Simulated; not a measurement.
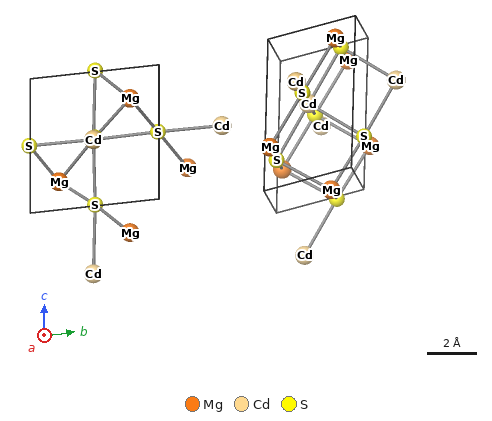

Two geometries of crystalline Mg₂CdS₃ (built on the Mg2SiNi3-166 type type), drawn at one scale. One is the start of a relaxation, the other its converged end. The picture is a ball-and-stick view of the cell of the calculation, seen along the a axis.

These are results of DFT, PBEsol, plane waves, PAW, not measurements. Set-up: plane-wave cutoff 420 eV; k-point mesh 4 × 4 × 4; occupations fermi dirac; smearing width 0.05 eV; no spin polarisation; cell and atoms relaxed; force threshold 0.01 eV/Å; at most 120 steps.

**Which of the two is the end point?**

The right one is the relaxed one. Case: shaken. The energy falls by 638 meV per atom in 24 accepted moves (27 points after the start). The largest force component goes from 0.85 to 0.0011 eV/Å. The pressure goes from −0.62 to 0.00 GPa. The line search rejected the trial step at point 10 of the run, counted from 0. The SCF was repeated twice at an unchanged geometry on a basis and grid sized afresh for the cell, which shifted the energy by 2.7 meV per atom at most. An S atom moves most relative to the cell: 1.50 Å along [2 1 −3]. Largest moves by element: S 1.50 Å, Mg 1.04 Å, Cd 0.56 Å. The volume changes by −31.0 %, with a 5.427 → 5.254 Å (−3.2 %), b 5.363 → 3.736 Å (−30.3 %), c 5.570 → 6.448 Å (+15.8 %), α 83.0° → 73.2°, β 82.8° → 66.0°, γ 83.3° → 90.0°. Near-neighbour distances that change, for instance: Mg–S 5.667 → 2.591 Å, Cd–S 5.703 → 2.689 Å, Mg–S 2.371 → 4.610 Å, Mg–S 4.390 → 2.591 Å. New near contacts form, among them: Cd–S (5.70 → 2.69 Å), Mg–S (4.18 → 2.59 Å), Mg–S (4.23 → 2.63 Å), Mg–S (4.27 → 2.63 Å). Near contacts open, among them: Cd–S (2.71 → 4.50 Å), Mg–S (2.37 → 4.61 Å). Among the angles between lasting bonds that change: S–Cd–S 177.9° → 88.0°, Cd–S–Cd 177.9° → 88.0°, Mg–S–Mg 175.2° → 91.2°. The space group (tolerance 0.01 Å) goes from P1 (No. 1) to Immm (No. 71).

Cost: the PBEsol relaxation behind this (6 atoms in its input) took 3.3 min (wall time) on 2 threads of Arm Neoverse V2, with a peak memory of 0.46 GiB. Command: `dft run input.yaml --threads 2 --pin off --max-ram 2211MiB --backend cpu --events-out ev --progress --plain --runs-dir out`. The host was shared, and the program was a development build.
